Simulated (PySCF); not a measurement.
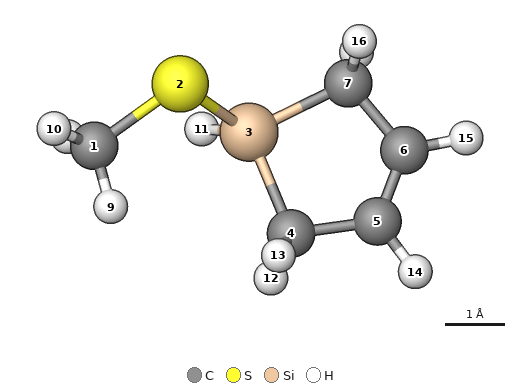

Figure 1. The structure (ball-and-stick view, seen at a tilt; atoms are numbered from 1 in the order of the input).

# Excited-state calculation, with input and output: C$_{5}$H$_{10}$SSi

C$_{5}$H$_{10}$SSi, computed with TDDFT B3LYP/cc-pVDZ, vertical, gas phase, core orbitals frozen in the response (PySCF 2.14.0).

The geometry comes from this level: GFN2-xTB. It belongs to a series of runs on one base structure; here: B3LYP/cc-pVDZ; 6 states; conv 1e-11.

**Input**
```
{"job": {"kind": "uv", "xc": "B3LYP", "basis": "cc-pVDZ", "nstates": 6, "ntriplets": 0, "tda": false, "scf": {"conv": 1e-11}}, "charge": 0, "multiplicity": 1}
C      3.077045     0.284751     0.275561
S      1.747087    -0.583019     1.164802
Si     0.257831    -0.587514    -0.386143
C     -0.542403     1.108136    -0.741648
C     -2.003269     0.852580    -0.508786
C     -2.388471    -0.330122    -0.063821
C     -1.360477    -1.388178     0.197399
H      3.378184    -0.302807    -0.585661
H      2.730927     1.264944    -0.035178
H      3.907303     0.384931     0.966163
H      0.858113    -1.199205    -1.576703
H     -0.382370     1.465504    -1.760015
H     -0.198870     1.903615    -0.076012
H     -2.699027     1.655435    -0.705458
H     -3.424798    -0.565912     0.130300
H     -1.356477    -1.654753     1.255183
H     -1.607326    -2.296357    -0.351551
```

The first line tells a small driver script what to run in PySCF; the rest is the geometry in Å.

Run on 1 CPU thread, shared host.

Command:
```bash
OMP_NUM_THREADS=1 python <driver script> task.json out
```

**What the program printed**
```
final grid: 133432 points
cycle   1  E = -884.2186606427  dE =  7.623e-01  |g| = 4.842e-01  |ddm| = 7.736e+00
cycle   2  E = -884.1930201261  dE =  2.564e-02  |g| = 5.746e-01  |ddm| = 2.226e+00
cycle   3  E = -884.2860026554  dE = -9.298e-02  |g| = 5.115e-02  |ddm| = 1.133e+00
cycle   4  E = -884.2866876747  dE = -6.850e-04  |g| = 1.873e-02  |ddm| = 1.421e-01
cycle   5  E = -884.2867827902  dE = -9.512e-05  |g| = 6.083e-03  |ddm| = 5.518e-02
cycle   6  E = -884.2867943871  dE = -1.160e-05  |g| = 1.218e-03  |ddm| = 1.441e-02
cycle   7  E = -884.2867948460  dE = -4.589e-07  |g| = 2.563e-04  |ddm| = 2.929e-03
cycle   8  E = -884.2867948639  dE = -1.786e-08  |g| = 9.624e-05  |ddm| = 6.896e-04
cycle   9  E = -884.2867948663  dE = -2.421e-09  |g| = 2.024e-05  |ddm| = 1.845e-04
cycle  10  E = -884.2867948664  dE = -1.232e-10  |g| = 5.537e-06  |ddm| = 5.377e-05
cycle  11  E = -884.2867948664  dE = -7.958e-12  |g| = 2.981e-06  |ddm| = 1.256e-05
converged SCF energy = -884.2867948664

Static polarisability (au): isotropic 90.557, principal 68.449 89.577 113.645

Singlet excitations
state   eV       nm        f      main configurations
  1   5.5868    221.9   0.00459   H->L 0.95
  2   6.1679    201.0   0.00087   H->L+1 0.95
  3   6.4131    193.3   0.00319   H->L+2 0.95
  4   6.4684    191.7   0.00055   H-1->L 0.90
  5   6.9897    177.4   0.00990   H->L+3 0.80
  6   7.0530    175.8   0.00186   H-1->L+2 0.95
```

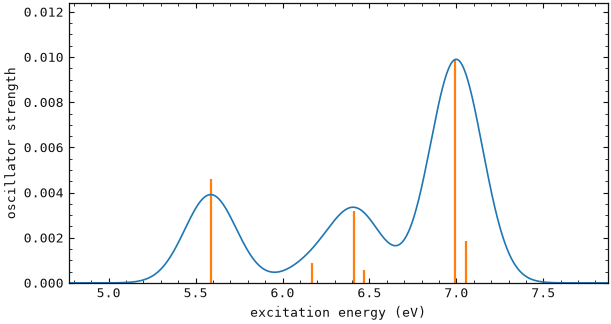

Figure 2. Computed excitations as sticks (degenerate states added up, dark ones marked on the axis), with a Gaussian envelope of 0.35 eV full width at half maximum, scaled to the tallest. Of the 6 states the lowest lies at 5.59 eV (f = 0.005); the strongest line is at 6.99 eV, or 177 nm (f = 0.010).

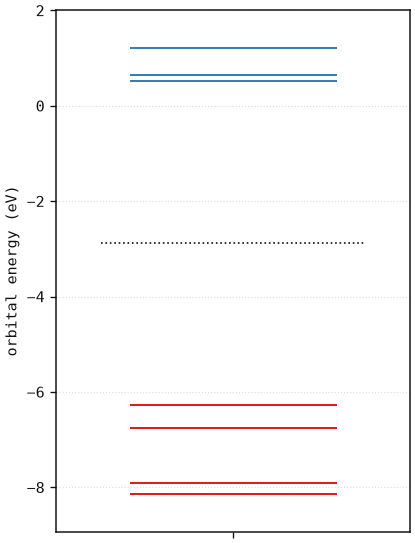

Figure 3. Orbital energies near the frontier; the dotted line parts filled from empty levels, and levels within 0.02 eV of each other stand side by side. Highest filled −6.28 eV, lowest empty 0.52 eV, 6.80 eV apart.

**Results in brief**

- outcome: converged
- total energy: −884.286795 hartree
- HOMO: −6.28 eV
- LUMO: 0.52 eV
- dipole moment: 1.28 D
- mean polarisability: 90.56 a.u.
- lowest excitation: 5.59 eV
- wall time: 46 s
- peak memory: 0.66 GiB

**Notes**

Settings chosen away from the usual ones: B3LYP/cc-pVDZ; 6 states; conv 1e-11.

Hardware used: one thread of Arm Neoverse N1. The machine was shared with other jobs.
